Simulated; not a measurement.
GeAs3P

The calculation's input:

```
crystal:
  lattice:
    - [-2.4509451921, 2.4293120035, 4.0032580535]
    - [2.4448155155, -2.4877744871, 4.0345544465]
    - [4.8998429195, 4.9735015095, -8.0764403082]
  atoms:
    - { symbol: Ge, position: [0.0094305759, -0.0065941863, -0.0029684226] }
    - { symbol: As, position: [0.6405451651, 0.662336677, -0.0060710484] }
    - { symbol: As, position: [0.3359576565, 0.3470118805, -0.0053213329] }
    - { symbol: As, position: [0.7661667298, 0.2462437666, 0.2509349307] }
    - { symbol: P, position: [0.2220494459, 0.7577473933, 0.2395915876] }
    - { symbol: Ge, position: [0.0057617704, 0.0117208056, 0.4995451669] }
    - { symbol: As, position: [0.6635771584, 0.6606815966, 0.4937493581] }
    - { symbol: As, position: [0.3177622831, 0.3154174043, 0.4889649854] }
    - { symbol: As, position: [0.7361699446, 0.2719147871, 0.7583169345] }
    - { symbol: P, position: [0.249005019, 0.7502056892, 0.7467724768] }
kpoints:
  mp_grid: { grid: [4, 4, 4] }
hamiltonian:
  xc: pbesol
scf:
  occupations: { method: fermi_dirac, width: 0.05 }
relax:
  f_tol: 0.01
  cell: {}
  max_steps: 120
output:
  write_density: true
  write_potential: true
  elf: true
  volumetric_format: npy
```

Below, planes, directions and counts refer to the conventional cell (a = 5.61 Å, b = 6.06 Å, c = 7.09 Å, α = 78.53°, β = 79.35°, γ = 84.08°).

The fields are those of the relaxed geometry.

Space group P1; a cell that goes back to a database of computed crystals (as listed there, or changed since), not necessarily the ambient phase; started from the LaGa3Cu-119 prototype, which need not be the ambient phase; changed on purpose from its base cell (shaken).

All numbers below come from an electronic-structure code, DFT, PBEsol, plane waves, PAW.

Question: What will maps of the valence pseudo-density and electron localisation function show?

Answer: As–P (2.33 Å): the density is about 0.64 e/Å³ at the midpoint; the ELF peaks at about 0.85 between the atoms: a shared electron pair.
Ge–P (2.41 Å): ρ is about 0.51 e/Å³ halfway; the ELF peaks at about 0.90 in the valence shell of P, 0.8 Å from its nucleus, and is about 0.75 at the midpoint.

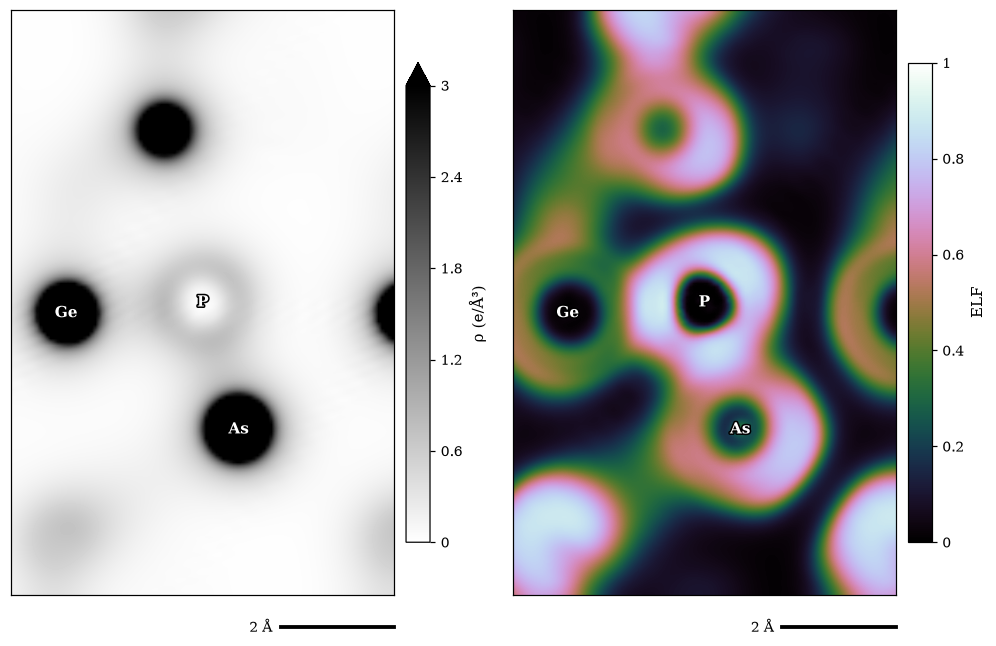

Computed valence pseudo-density and electron localisation function on the (101̄) plane of the conventional cell, in this order. Atoms just off the plane (As, 0.4 Å away and P, 0.7 Å away) can leave unmarked features too.

Timing: the PBEsol relaxation behind this (10 atoms in its input) needed 92 s on one NVIDIA H100 GPU, with 2 threads of AMD EPYC 7R13 (Zen 3). The host was shared, so the time is rough. The program was a development build.
